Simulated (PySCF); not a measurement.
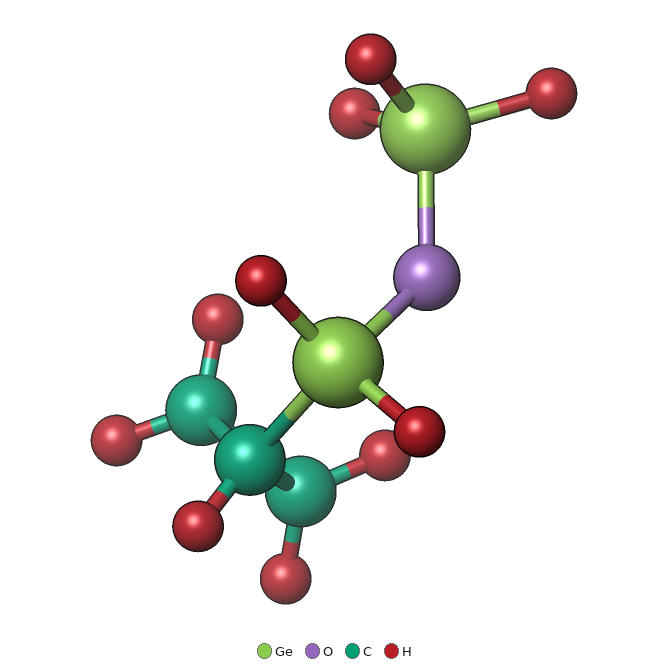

The geometry was computed by an optimisation with PBE0-D3(BJ)/def2-SVP. No frequency run is at hand to confirm it as a minimum. Program: PySCF 2.14.0.

Compare HOMO energy (eV) at these levels: B3LYP/pcJ-1 (pcSseg-1 on Ge); KT3/pcSseg-1; PBE0/def2-SVPD; PBE0/pcSseg-1.

```json
{"level": "B3LYP/pcJ-1 (pcSseg-1 on Ge)", "HOMO energy (eV)": "−7.59"}
{"level": "KT3/pcSseg-1", "HOMO energy (eV)": "−6.58"}
{"level": "PBE0/def2-SVPD", "HOMO energy (eV)": "−7.83"}
{"level": "PBE0/pcSseg-1", "HOMO energy (eV)": "−7.84"}
```

Timing: 4 timed runs behind this (inputs of 16 atoms) took 35 s to 5.4 min of wall time each, on one thread (processor not recorded).
